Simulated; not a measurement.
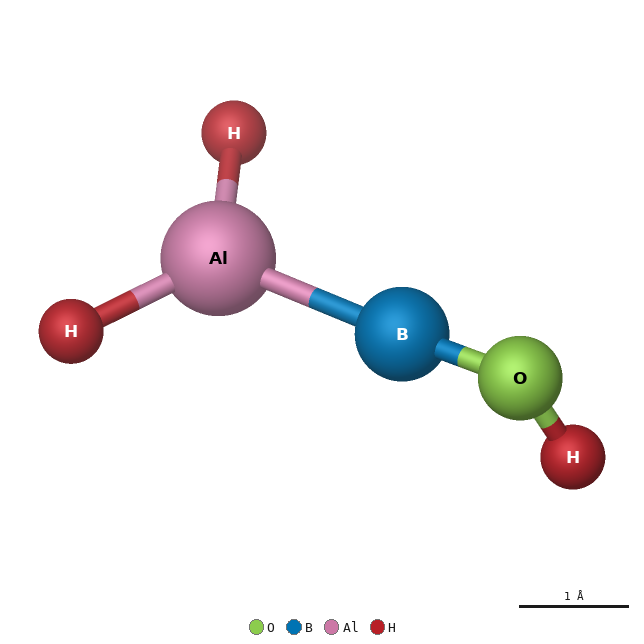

The picture shows a molecular structure as a ball-and-stick model. Every bond is drawn as one stick, whatever its order.

State: neutral, doublet.

Describe the molecule.

It has 6 atoms: 1 aluminium, 1 boron, 3 hydrogen and 1 oxygen (AlBH₃O). The point group is Cs. It is an open-shell species. Coordination: 1 O bent; 1 B linear; 1 Al trigonal planar.

The parts below concern this one geometry. Atoms keep their numbers from picture to picture. Computed geometry: PBE0-D4/def2-TZVP optimisation. No frequency run is at hand to confirm it as a minimum.

**Geometry**

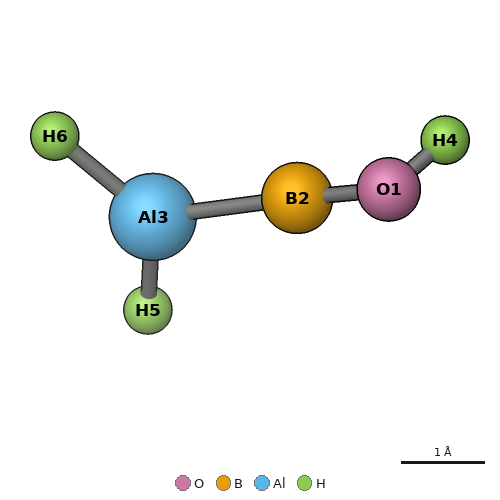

The atoms are numbered. No frequency run is at hand to confirm it as a minimum.

List the bonds and their lengths.

```
  bond  length (Å)
 O1–B2       1.309
 O1–H4       0.965
B2–Al3       2.024
Al3–H5       1.584
Al3–H6       1.584
```

**Electronic properties**

No frequency run is at hand to confirm it as a minimum. Properties computed with UHF-CCSD(T), frozen core/def2-TZVPP.

Computed properties:

- ⟨S²⟩ of the determinant: 0.760
- T1 diagnostic: 0.017

**Dipole moment**

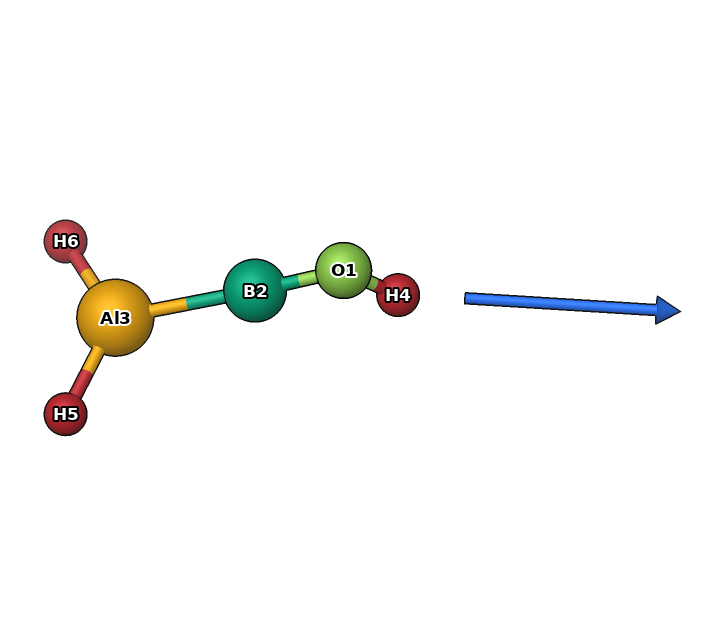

The arrow beside the molecule shows the direction of the dipole moment, from the negative to the positive end (its length means nothing). No frequency run is at hand to confirm it as a minimum. Method: UKS PBE0-D4/def2-TZVP.

How large is the dipole moment?

3.12 D; it points from the side of H5, H6 to the side of H4 (the outermost atoms at the two ends).

**Charges**

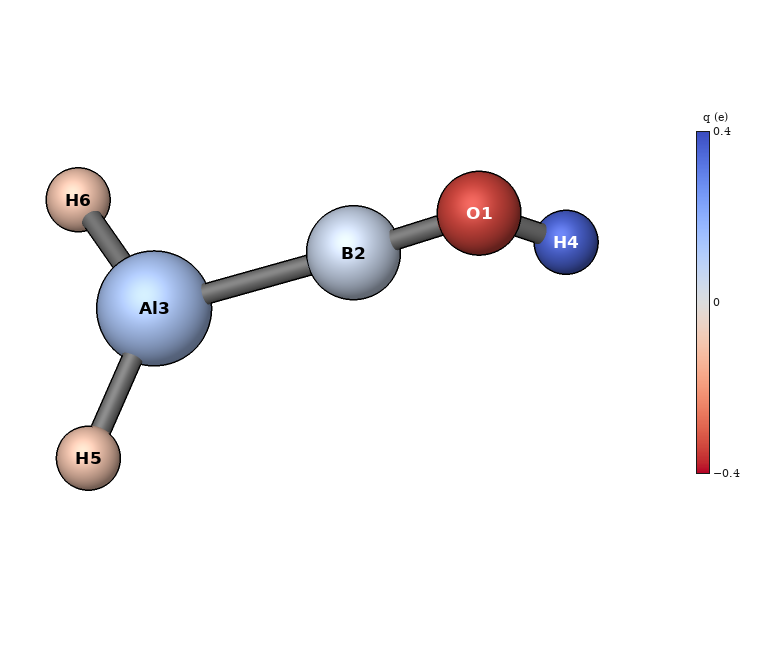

Atoms are coloured by their Mulliken charges. No frequency run is at hand to confirm it as a minimum. Level of theory: UKS PBE0-D4/def2-TZVP.

List the Mulliken charges.

```
atom  value (e)
  O1      −0.34
  B2       0.05
 Al3       0.12
  H4       0.36
  H5      −0.09
  H6      −0.09
```

Mulliken values depend strongly on the basis set and can even reverse the polarity of a bond.

Wall times with 6 atoms in the input: PBE0-D4/def2-TZVP, 28 s; CCSD(T)/def2-TZVPP, 40 s. They ran on 2 threads of Arm Neoverse V2. Launch command: `dft run in.yaml --threads 2 --pin off --events-out ev --progress --plain --max-ram 4352MiB`. Each time covers all that its run computed. The hosts were shared, so the times are rough. The program was a development build.
